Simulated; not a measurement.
## Electronic structure of Si$_{24}$H$_{8}$O (slab) in real space

The calculation's input:

```
crystal:
  lattice:
    - [7.6805938572, 0.0, 0.0]
    - [3.8402969286, 6.6515893965, 0.0]
    - [0.0, 0.0, 25.0550759519]
  atoms:
    - { symbol: Si, position: [0.0, 0.0, 0.3592086497] }
    - { symbol: Si, position: [0.5, 0.0, 0.3592086497] }
    - { symbol: Si, position: [0.0, 0.5, 0.3592086497] }
    - { symbol: Si, position: [0.5, 0.5, 0.3592086497] }
    - { symbol: Si, position: [0.1666666667, 0.1666666667, 0.3904956164] }
    - { symbol: Si, position: [0.6666666667, 0.1666666667, 0.3904956164] }
    - { symbol: Si, position: [0.1666666667, 0.6666666667, 0.3904956164] }
    - { symbol: Si, position: [0.6666666667, 0.6666666667, 0.3904956164] }
    - { symbol: Si, position: [0.1666666667, 0.1666666667, 0.4843565166] }
    - { symbol: Si, position: [0.6666666667, 0.1666666667, 0.4843565166] }
    - { symbol: Si, position: [0.1666666667, 0.6666666667, 0.4843565166] }
    - { symbol: Si, position: [0.6666666667, 0.6666666667, 0.4843565166] }
    - { symbol: Si, position: [-0.1666666667, 0.3333333333, 0.5156434834] }
    - { symbol: Si, position: [0.3333333333, 0.3333333333, 0.5156434834] }
    - { symbol: Si, position: [-0.1666666667, 0.8333333333, 0.5156434834] }
    - { symbol: Si, position: [0.3333333333, 0.8333333333, 0.5156434834] }
    - { symbol: Si, position: [-0.1666666667, 0.3333333333, 0.6095043836] }
    - { symbol: Si, position: [0.3333333333, 0.3333333333, 0.6095043836] }
    - { symbol: Si, position: [-0.1666666667, 0.8333333333, 0.6095043836] }
    - { symbol: Si, position: [0.3333333333, 0.8333333333, 0.6095043836] }
    - { symbol: Si, position: [0.0, 0.0, 0.6547605756] }
    - { symbol: Si, position: [0.5, 0.0, 0.6407913503] }
    - { symbol: Si, position: [0.0, 0.5, 0.6407913503] }
    - { symbol: Si, position: [0.5, 0.5, 0.6407913503] }
    - { symbol: H, position: [0.0, 0.0, 0.7146286839] }
    - { symbol: H, position: [0.5, 0.0, 0.7006594586] }
    - { symbol: H, position: [0.0, 0.5, 0.7006594586] }
    - { symbol: H, position: [0.5, 0.5, 0.7006594586] }
    - { symbol: H, position: [0.0, 0.0, 0.2993405414] }
    - { symbol: H, position: [0.5, 0.0, 0.2993405414] }
    - { symbol: H, position: [0.0, 0.5, 0.2993405414] }
    - { symbol: H, position: [0.5, 0.5, 0.2993405414] }
    - { symbol: O, position: [-0.1081394346, 0.2162788692, 0.6496937914] }
scf:
  occupations: { method: fixed }
output:
  forces: true
  write_density: true
  write_potential: true
  elf: true
  volumetric_format: npy
hamiltonian:
  xc: r2scan
kpoints:
  mp_grid: { grid: [3, 3, 1] }
efield:
  axis: 3
  dipole_correction: true
relax:
  f_tol: 0.01
  max_steps: 120
  constraints: [{ sites: [0, 1, 2, 3, 4, 5, 6, 7, 28, 29, 30, 31] }]
```

Run with:

```sh
dft run input.yaml --threads 8 --pin off --max-ram 15360MiB --backend cpu --events-out ev --progress --plain --runs-dir out
```

The fields are those of the relaxed geometry.

The calculation used DFT r2SCAN, scalar-relativistic, plane waves, PAW.

In a PAW calculation such maps are meaningful between the atoms, not at the nuclei.

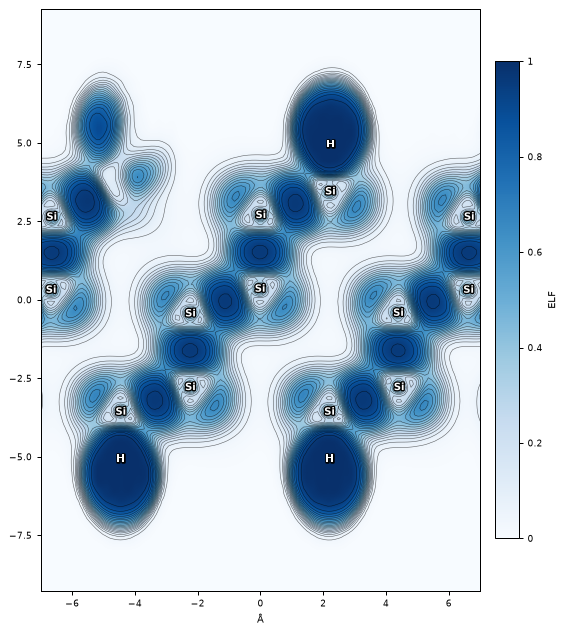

Figure 1. Electron localisation function on the (11̄0) plane of the calculation cell, a cut from vacuum to vacuum.

### What does the map show?

The plane passes through Si and H nuclei.
Atoms just off the plane (Si, 0.4 Å away) can leave unmarked features too.
Si–H (1.50 Å): the ELF climbs to about 1 towards the hydrogen, as it does in any bond to H; an ordinary covalent bond to hydrogen.
Si–Si (2.35 Å): the ELF peaks at about 0.95 between the atoms, as expected for localised, covalent bonding.
Si–Si (2.37 Å): the ELF peaks at about 0.95 between the atoms: localised, covalent bonding.

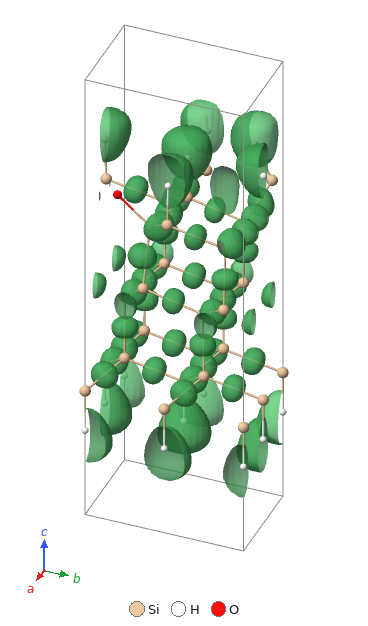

Figure 2. Isosurface of the ELF at 0.9 (green), seen slightly off an axis. Only the valence region is drawn (cores and ρ < 0.01 e/Å³ removed). Sticks mark near contacts.

### Identify the bonds, lone pairs and shells in this picture.

The ELF exceeds this value in 43 regions between bonded Si–Si atoms (shared pairs) and eight regions around hydrogen nuclei, counted in one cell of 33 atoms. Counts are for one cell; the picture repeats the cell along the surface. Profiles from the grid: Si–H (1.49 Å): the ELF peaks at about 1 between the atoms (an ordinary covalent bond to hydrogen). Si–O (1.63 Å): the ELF peaks at about 0.85 between the atoms: a polar covalent bond.

### Does the calculation make it a metal, or give it a gap?

It is gapped, with a Kohn–Sham gap of 1.3 eV on the k-point mesh, an upper bound to the gap of this method.

Timing: the r2SCAN relaxation behind this (33 atoms in its input) took 82 s of wall time on 8 threads of Intel Xeon 6975P-C (Granite Rapids), with a peak memory of 5 GiB. The host was shared with other jobs. The program was a development build.
